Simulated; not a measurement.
# States layer by layer in three layers of 1T-BiSBr

The density of states of three layers of 1T-BiSBr, projected onto the atoms of each layer (r²SCAN-D4, 18 × 18 k-points in the plane). Symbols along the top name the layers, the dashed line is the valence edge. The brightest or darkest 1 % of values share one colour.

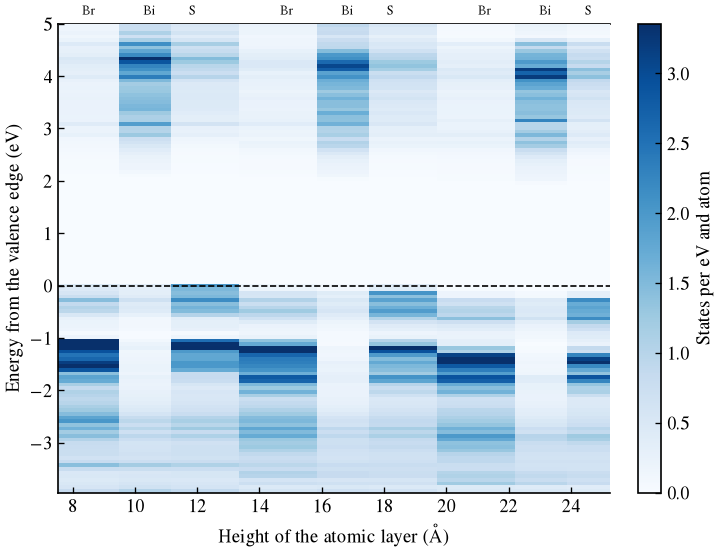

On this mesh of k-points the gap is 1.94 eV, and no layer has states in it. In the top 1 eV of the valence band the S layers at 11.8, 18.2 and 24.6 Å have the most states per atom (1.05 per eV), in the lowest 1 eV of the conduction band the Bi layer at 23.2 Å (0.64). Spin–orbit coupling is left out. The sheet is a model: the run doesn't tell whether it can be made.

Unless a measurement is named, the values are calculated.

Measured cost: 3.3 min on 4 threads of Arm Neoverse N1, shared host (SCF and DOS, r2SCAN-D4, BiSBr, 9 atoms, k-mesh 18×18×1, cutoff 500 eV).
